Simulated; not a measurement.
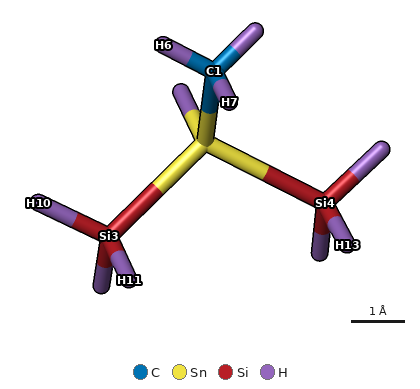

The structure as given in the input (stick view, seen at a tilt; atoms are numbered from 1 in the order of the input). Sticks mark near contacts.

# Run report: CH$_{10}$Si$_{2}$Sn, nudged elastic band

- system: CH$_{10}$Si$_{2}$Sn, SMILES [CH3][SnH]([SiH3])[SiH3]
- method: RKS PBE-D4/def2-SVP

It belongs to a series of runs on one base structure; here: band between the two ends. Figures and captions count atoms from 1; the log counts them from 0 in places.

### What the program printed
```
Engine: dft, x86_64-unknown-linux-gnu
Functional definition: PBE
  parameter kappa = 0.804
  parameter beta = 0.06672455060314922
  exchange = pbe_x(kappa = kappa, mu = beta*pi^2/3)
  correlation = pbe_c(beta = beta)
1421 factors; their error is unknown
mean field evaluation 1: about -22762.0402 eV, gradient 5.5e1 eV
mean field evaluation 2: about -22747.1729 eV, gradient 8.2e1 eV
mean field evaluation 4: about -22770.1252 eV, gradient 5.0e0 eV
mean field evaluation 8: about -22770.2273 eV, gradient 7.7e-2 eV
mean field evaluation 16: about -22770.1495 eV, gradient 4.9e-5 eV
mean field -22770.14947652 eV, -836.7875591005 hartree, gradient 4.9e-5 eV, S^2 0.000000; 0 other end points of the search recorded, 0 dependent functions left out
the calculation of the forces begins
reference -22770.14952496 eV, -836.7875608808 hartree; 33, 33 occupied and 93, 93 virtual orbitals, 1421 factors
1421 factors; their error is unknown
mean field evaluation 32: about -22770.1496 eV, gradient 3.7e-4 eV
mean field -22770.14962035 eV, -836.7875643861 hartree, gradient 4.9e-5 eV, S^2 0.000000; 0 other end points of the search recorded, 0 dependent functions left out
[... from here on the field's lines of each further geometry are left out, up to the last ...]
NEB iter   1: max|band force component| = 9.380e-1 eV/Å  barrier→ = 0.0781 eV  barrier← = 0.0781 eV  Δτ_max = 0.1260 Å  (225 SCF iters)
NEB iter   2: max|band force component| = 2.024e-1 eV/Å  barrier→ = 0.0340 eV  barrier← = 0.0340 eV  CI = image 4  Δτ_max = 0.0567 Å  (188 SCF iters)
NEB iter   3: max|band force component| = 6.913e-2 eV/Å  barrier→ = 0.0218 eV  barrier← = 0.0218 eV  CI = image 4  Δτ_max = 0.0234 Å  (193 SCF iters)
NEB iter   4: max|band force component| = 4.655e-2 eV/Å  barrier→ = 0.0203 eV  barrier← = 0.0203 eV  CI = image 4  Δτ_max = 0.0084 Å  (196 SCF iters)
the calculation of the forces begins
reference -22770.14620827 eV, -836.7874389945 hartree; 33, 33 occupied and 93, 93 virtual orbitals, 1421 factors
1421 factors; their error is unknown
mean field -22770.12953967 eV, -836.7868264347 hartree, gradient 2.7e-5 eV, S^2 0.000000; 1 other end points of the search recorded, 0 dependent functions left out
the calculation of the forces begins
reference -22770.12958819 eV, -836.7868282179 hartree; 33, 33 occupied and 93, 93 virtual orbitals, 1421 factors
NEB iter   5: max|band force component| = 1.382e-2 eV/Å  barrier→ = 0.0200 eV  barrier← = 0.0200 eV  CI = image 4  Δτ_max = 0.0000 Å  (325 SCF iters)
```

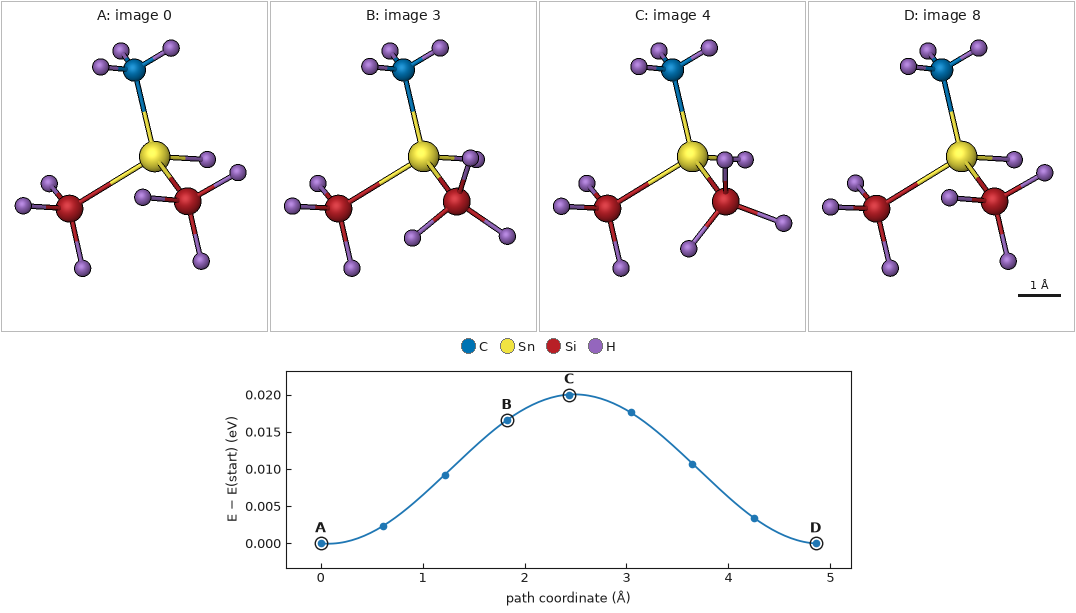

Images of the last band (counted from 0; ball-and-stick, seen at a tilt) above the energy along the path; the line is a cubic interpolation that uses the forces. The highest image is number 4, 0.020 eV above the start and 0.020 eV above the end (the climbing image); start and end have the same energy. The path is 4.86 Å long. The band converged in 5 iterations.

```
Total energy: -22770.44939882 eV, -836.7985810419 hartree
Atom 0 at    -1.334410     1.560101    -0.813436 Å, force     0.003535     0.013829     0.007615 eV/Å
Atom 1 at    -0.334217     0.186577     0.554184 Å, force     0.000181    -0.000914     0.002540 eV/Å
Atom 2 at     2.205536     0.679284     0.612532 Å, force    -0.001188    -0.000654    -0.001389 eV/Å
Atom 3 at    -0.743020    -2.270019    -0.177198 Å, force    -0.002194    -0.010030     0.000731 eV/Å
Atom 4 at    -2.420771     1.349590    -0.821733 Å, force    -0.000988    -0.003031    -0.003416 eV/Å
Atom 5 at    -1.166823     2.602934    -0.482170 Å, force    -0.000421    -0.007851    -0.002074 eV/Å
Atom 6 at    -0.928867     1.431152    -1.834654 Å, force    -0.001587    -0.003461    -0.002611 eV/Å
Atom 7 at    -0.997289     0.427639     2.141162 Å, force    -0.000904     0.002777    -0.000035 eV/Å
Atom 8 at     2.905442    -0.244038     1.574790 Å, force     0.000750    -0.000322     0.000302 eV/Å
Atom 9 at     2.480952     2.100420     1.031494 Å, force    -0.000728     0.000377     0.000023 eV/Å
Atom 10 at     2.798814     0.470102    -0.756703 Å, force     0.001258     0.000199    -0.000465 eV/Å
Atom 11 at    -1.449472    -3.049560     0.901023 Å, force     0.002651     0.001797    -0.004599 eV/Å
Atom 12 at     0.562227    -2.960430    -0.477453 Å, force    -0.004521     0.003728    -0.001147 eV/Å
Atom 13 at    -1.590900    -2.312953    -1.423037 Å, force     0.004155     0.003554     0.004524 eV/Å
Dipole moment:    -0.099712     0.121736    -0.092053 e Å
this run last wrote the band of iteration 5 to [file]
```

### The last band as extended XYZ (Å, eV, eV/Å)
```
14
Properties=species:S:1:pos:R:3:forces:R:3 image=0 energy=-22770.46937
C    -0.8222    1.6032   -1.2659   -0.0029   0.0032  -0.0011
Sn   -0.4677    0.2623    0.4176    0.0009  -0.0003  -0.0025
Si    1.9717    0.5043    1.2477    0.0035   0.0019  -0.0006
Si   -0.9147   -2.1853   -0.2951   -0.0013  -0.0027  -0.0028
H    -1.8687    1.4974   -1.6099    0.0014   0.0013  -0.0014
H    -0.6453    2.6494   -0.9512    0.0006  -0.0004  -0.0013
H    -0.1366    1.3501   -2.0967   -0.0006  -0.0007   0.0025
H    -1.5581    0.6992    1.6969    0.0001  -0.0025   0.0045
H     2.2364   -0.4074    2.4169   -0.0024  -0.0003  -0.0007
H     2.2655    1.9199    1.6731   -0.0011  -0.0003  -0.0005
H     2.9265    0.1402    0.1403    0.0009  -0.0005   0.0011
H    -0.6603   -3.1354    0.8454    0.0000   0.0020   0.0012
H    -0.0015   -2.5600   -1.4336    0.0003  -0.0014   0.0013
H    -2.3378   -2.3672   -0.7565    0.0006   0.0007   0.0002
14
Properties=species:S:1:pos:R:3:forces:R:3 image=1 energy=-22770.46706
C    -0.9626    1.6028   -1.1701    0.0003   0.0038   0.0032
Sn   -0.4404    0.2441    0.4546    0.0004  -0.0010  -0.0013
Si    2.0495    0.5398    1.0968   -0.0016  -0.0002   0.0005
Si   -0.8746   -2.2063   -0.2601   -0.0008  -0.0055  -0.0019
H    -2.0306    1.4741   -1.4300    0.0004  -0.0009  -0.0020
H    -0.7874    2.6482   -0.8517    0.0010  -0.0020  -0.0007
H    -0.3409    1.3819   -2.0582    0.0014  -0.0005  -0.0015
H    -1.4400    0.6264    1.8227   -0.0012   0.0007  -0.0004
H     2.4265   -0.3805    2.2277    0.0001  -0.0003   0.0010
H     2.3421    1.9564    1.5190   -0.0013   0.0003   0.0004
H     2.9219    0.2133   -0.0876    0.0012   0.0001   0.0006
H    -0.8627   -3.1252    0.9332    0.0045   0.0027  -0.0026
H     0.1950   -2.6639   -1.2179   -0.0056   0.0025  -0.0013
H    -2.2085   -2.3402   -0.9495    0.0012   0.0002   0.0060
14
Properties=species:S:1:pos:R:3:forces:R:3 image=2 energy=-22770.46014
C    -1.0961    1.5957   -1.0604    0.0014   0.0077   0.0049
Sn   -0.4085    0.2245    0.4904    0.0002  -0.0013   0.0003
Si    2.1154    0.5819    0.9384   -0.0023  -0.0003   0.0010
Si   -0.8322   -2.2293   -0.2286   -0.0012  -0.0076  -0.0013
H    -2.1777    1.4401   -1.2359    0.0007  -0.0022  -0.0035
H    -0.9251    2.6399   -0.7358    0.0011  -0.0043  -0.0020
H    -0.5425    1.4095   -1.9999    0.0015  -0.0014  -0.0027
H    -1.3067    0.5575    1.9391   -0.0021   0.0014  -0.0008
H     2.6067   -0.3442    2.0197    0.0004  -0.0005   0.0012
H     2.4038    1.9997    1.3595   -0.0014   0.0003   0.0008
H     2.8978    0.2966   -0.3175    0.0011   0.0003   0.0006
H    -1.0656   -3.1099    0.9709    0.0074   0.0021  -0.0027
H     0.3562   -2.7674   -0.9829   -0.0069   0.0048  -0.0044
H    -2.0383   -2.3238   -1.1281    0.0000   0.0011   0.0085
14
Properties=species:S:1:pos:R:3:forces:R:3 image=3 energy=-22770.45279
C    -1.2193    1.5821   -0.9417    0.0025   0.0115   0.0064
Sn   -0.3732    0.2052    0.5231    0.0003  -0.0012   0.0019
Si    2.1672    0.6282    0.7779   -0.0019  -0.0005   0.0003
Si   -0.7887   -2.2511   -0.2018   -0.0018  -0.0092   0.0001
H    -2.3069    1.3998   -1.0339    0.0003  -0.0031  -0.0041
H    -1.0504    2.6253   -0.6122    0.0005  -0.0065  -0.0025
H    -0.7375    1.4267   -1.9254    0.0002  -0.0025  -0.0032
H    -1.1595    0.4914    2.0449   -0.0019   0.0021  -0.0005
H     2.7649   -0.2990    1.8031    0.0007  -0.0005   0.0009
H     2.4496    2.0475    1.1984   -0.0010   0.0002   0.0006
H     2.8575    0.3823   -0.5388    0.0010   0.0002   0.0003
H    -1.2651   -3.0851    0.9585    0.0062   0.0016  -0.0028
H     0.4792   -2.8676   -0.7338   -0.0055   0.0051  -0.0044
H    -1.8306   -2.3150   -1.2896    0.0005   0.0027   0.0070
14
Properties=species:S:1:pos:R:3:forces:R:3 image=4 energy=-22770.44935
C    -1.3344    1.5601   -0.8134    0.0035   0.0138   0.0076
Sn   -0.3342    0.1866    0.5542    0.0002  -0.0009   0.0025
Si    2.2055    0.6793    0.6125   -0.0012  -0.0007  -0.0014
Si   -0.7430   -2.2700   -0.1772   -0.0022  -0.0100   0.0007
H    -2.4208    1.3496   -0.8217   -0.0010  -0.0030  -0.0034
H    -1.1668    2.6029   -0.4822   -0.0004  -0.0079  -0.0021
H    -0.9289    1.4312   -1.8347   -0.0016  -0.0035  -0.0026
H    -0.9973    0.4276    2.1412   -0.0009   0.0028   0.0000
H     2.9054   -0.2440    1.5748    0.0008  -0.0003   0.0003
H     2.4810    2.1004    1.0315   -0.0007   0.0004   0.0000
H     2.7988    0.4701   -0.7567    0.0013   0.0002  -0.0005
H    -1.4495   -3.0496    0.9010    0.0027   0.0018  -0.0046
H     0.5622   -2.9604   -0.4775   -0.0045   0.0037  -0.0011
H    -1.5909   -2.3130   -1.4230    0.0042   0.0036   0.0045
14
Properties=species:S:1:pos:R:3:forces:R:3 image=5 energy=-22770.45177
C    -1.4383    1.5315   -0.6786    0.0031   0.0112   0.0070
Sn   -0.2930    0.1693    0.5825    0.0002  -0.0011   0.0015
Si    2.2290    0.7326    0.4453   -0.0010  -0.0012  -0.0034
Si   -0.6952   -2.2859   -0.1542   -0.0023  -0.0096   0.0010
H    -2.5160    1.2915   -0.6042   -0.0019  -0.0020  -0.0015
H    -1.2725    2.5743   -0.3466   -0.0010  -0.0062  -0.0009
H    -1.1118    1.4262   -1.7305   -0.0023  -0.0037  -0.0012
H    -0.8271    0.3691    2.2230    0.0004   0.0023   0.0008
H     3.0254   -0.1818    1.3386    0.0011   0.0000  -0.0003
H     2.4976    2.1560    0.8610   -0.0010   0.0005  -0.0006
H     2.7204    0.5558   -0.9681    0.0018   0.0003  -0.0011
H    -1.6103   -3.0031    0.8038   -0.0007   0.0035  -0.0068
H     0.6049   -3.0445   -0.2203   -0.0045   0.0026   0.0029
H    -1.3261   -2.3201   -1.5229    0.0080   0.0035   0.0025
14
Properties=species:S:1:pos:R:3:forces:R:3 image=6 energy=-22770.45863
C    -1.5296    1.4976   -0.5383    0.0027   0.0074   0.0057
Sn   -0.2500    0.1535    0.6081   -0.0003  -0.0012   0.0001
Si    2.2375    0.7869    0.2783   -0.0011  -0.0015  -0.0040
Si   -0.6450   -2.2985   -0.1340   -0.0019  -0.0082   0.0004
H    -2.5912    1.2275   -0.3818   -0.0021  -0.0010   0.0001
H    -1.3654    2.5408   -0.2071   -0.0009  -0.0039   0.0002
H    -1.2854    1.4126   -1.6141   -0.0021  -0.0028  -0.0002
H    -0.6538    0.3153    2.2896    0.0011   0.0018   0.0011
H     3.1253   -0.1148    1.0950    0.0013   0.0003  -0.0007
H     2.4997    2.2125    0.6902   -0.0014   0.0005  -0.0007
H     2.6212    0.6392   -1.1712    0.0020   0.0005  -0.0015
H    -1.7431   -2.9458    0.6695   -0.0016   0.0042  -0.0078
H     0.6079   -3.1184    0.0326   -0.0050   0.0017   0.0048
H    -1.0409   -2.3376   -1.5879    0.0094   0.0022   0.0024
14
Properties=species:S:1:pos:R:3:forces:R:3 image=7 energy=-22770.46596
C    -1.6085    1.4603   -0.3900    0.0017   0.0038   0.0037
Sn   -0.2050    0.1383    0.6305   -0.0004  -0.0012  -0.0009
Si    2.2305    0.8429    0.1102   -0.0010  -0.0012  -0.0026
Si   -0.5917   -2.3102   -0.1182   -0.0013  -0.0059  -0.0003
H    -2.6462    1.1589   -0.1515   -0.0013  -0.0003   0.0007
H    -1.4457    2.5035   -0.0583   -0.0004  -0.0016   0.0005
H    -1.4508    1.3952   -1.4832   -0.0010  -0.0013   0.0001
H    -0.4776    0.2648    2.3413    0.0008   0.0011   0.0009
H     3.2060   -0.0425    0.8402    0.0011   0.0003  -0.0008
H     2.4864    2.2706    0.5189   -0.0016   0.0003  -0.0003
H     2.4990    0.7226   -1.3675    0.0014   0.0006  -0.0014
H    -1.8395   -2.8833    0.5028    0.0000   0.0035  -0.0058
H     0.5739   -3.1817    0.2704   -0.0044   0.0014   0.0033
H    -0.7437   -2.3686   -1.6166    0.0065   0.0005   0.0029
14
Properties=species:S:1:pos:R:3:forces:R:3 image=8 energy=-22770.46939
C    -1.4304    1.5184   -0.7258   -0.0018   0.0022  -0.0034
Sn   -0.3040    0.1799    0.5768    0.0000   0.0002   0.0034
Si    2.2226    0.7317    0.4666   -0.0017   0.0005  -0.0014
Si   -0.6907   -2.2808   -0.1265    0.0004   0.0011  -0.0005
H    -2.5092    1.2825   -0.6538   -0.0007   0.0010  -0.0031
H    -1.2645    2.5669   -0.4129    0.0005   0.0013  -0.0017
H    -1.0973    1.3920   -1.7734    0.0007  -0.0013   0.0054
H    -0.8693    0.4101    2.2034    0.0034  -0.0043  -0.0005
H     3.0045   -0.1599    1.3951    0.0005   0.0002  -0.0002
H     2.4861    2.1651    0.8497   -0.0005   0.0001   0.0002
H     2.7350    0.5186   -0.9343    0.0001   0.0005   0.0005
H    -2.1498   -2.6492   -0.0484   -0.0006   0.0003  -0.0001
H     0.0847   -3.2199    0.7593   -0.0005  -0.0006   0.0005
H    -0.2307   -2.4846   -1.5469    0.0000  -0.0013   0.0008
```

This output came from the following input.

### The input
```yaml
crystal:
  periodic: [false, false, false]
  atoms:
    - { symbol: C, position_ang: [-0.822168, 1.603231, -1.265878] }
    - { symbol: Sn, position_ang: [-0.467695, 0.262288, 0.417644] }
    - { symbol: Si, position_ang: [1.971725, 0.504348, 1.24768] }
    - { symbol: Si, position_ang: [-0.914736, -2.185266, -0.295087] }
    - { symbol: H, position_ang: [-1.868709, 1.49737, -1.609936] }
    - { symbol: H, position_ang: [-0.645274, 2.649407, -0.95123] }
    - { symbol: H, position_ang: [-0.136643, 1.350111, -2.096714] }
    - { symbol: H, position_ang: [-1.558118, 0.699173, 1.696879] }
    - { symbol: H, position_ang: [2.236441, -0.407364, 2.416851] }
    - { symbol: H, position_ang: [2.265463, 1.919901, 1.673137] }
    - { symbol: H, position_ang: [2.926488, 0.140207, 0.140251] }
    - { symbol: H, position_ang: [-0.660259, -3.135387, 0.845394] }
    - { symbol: H, position_ang: [-0.001535, -2.560006, -1.433643] }
    - { symbol: H, position_ang: [-2.33778, -2.367213, -0.756548] }
basis:
  gaussian: { orbitals: def2-SVP }
hamiltonian:
  xc: pbe
  dispersion: d4
neb:
  order_check: false
  images: 7
  f_tol: 0.03
  max_iterations: 60
  initial_path: idpp
  final_atoms:
    - { symbol: C, position_ang: [-0.97863759, 1.6217174, -1.13477862] }
    - { symbol: Sn, position_ang: [-0.4317837, 0.23982522, 0.46160086] }
    - { symbol: Si, position_ang: [2.06793679, 0.5158086, 1.07434511] }
    - { symbol: Si, position_ang: [-0.88415612, -2.19894143, -0.27812545] }
    - { symbol: H, position_ang: [-2.05314344, 1.50475554, -1.37251608] }
    - { symbol: H, position_ang: [-0.7885813, 2.66135417, -0.80656827] }
    - { symbol: H, position_ang: [-0.37833041, 1.4079005, -2.03940191] }
    - { symbol: H, position_ang: [-1.40578331, 0.61057321, 1.85158922] }
    - { symbol: H, position_ang: [2.44496289, -0.40486816, 2.20502063] }
    - { symbol: H, position_ang: [2.3754377, 1.93103864, 1.49085539] }
    - { symbol: H, position_ang: [2.92941313, 0.17905477, -0.11515694] }
    - { symbol: H, position_ang: [-2.33758427, -2.407031, -0.61726499] }
    - { symbol: H, position_ang: [-0.50660466, -3.16842596, 0.81076449] }
    - { symbol: H, position_ang: [-0.06594571, -2.52196151, -1.50156342] }
```

Run as:
```bash
dft run input.yaml --threads 2 --pin off --max-ram 3072MiB --backend cpu --events-out ev --progress --plain --runs-dir out
```

### Summary

- outcome: converged
- highest image above the start: 0.020 eV
- highest image above the end: 0.020 eV
- hardware: 2 threads of Intel Xeon (Emerald Rapids), 16 GiB of memory available, shared host
- wall time: 74 s (CPU time 2.4 min)
- peak memory: 0.2 GiB

### Remarks

Whether the highest image is a saddle point, and of what order, was not checked.
